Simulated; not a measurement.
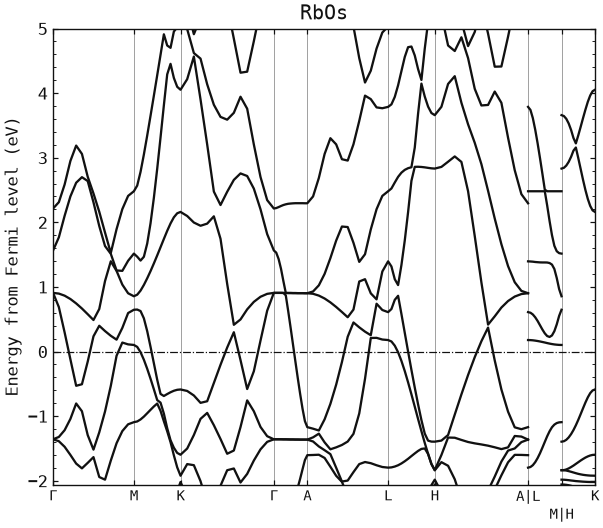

Band structure. Energies are counted from the Fermi level.

What lattice type does the k path imply?

A hexagonal (primitive) lattice: the path Γ–M–K–Γ–A–L–H–A|L–M|H–K runs through the special points of its Brillouin zone.

System: RbOs, space group P-6m2, 2 atoms in the cell.

Method: DFT PBE, scalar-relativistic, plane waves, PAW, no spin polarisation, 24×24×10 k mesh, 420 eV cutoff.

Is there a gap at the Fermi level?

A metal: 2 bands cross the Fermi level along this path.

Which levels at K lie nearest to the Fermi level?

At K the nearest levels lie 0.59 eV below and 2.16 eV above the Fermi level.

The structure is an invented one, so it need not be a known or stable phase. Spin-orbit coupling is left out, which matters for Os.

Time and hardware: the PBE single point behind this (2 atoms in its input) took 2.5 min of wall time on one thread of Arm Neoverse N1, with a peak memory of 0.62 GiB. The host was shared with other jobs. The program was a development build.
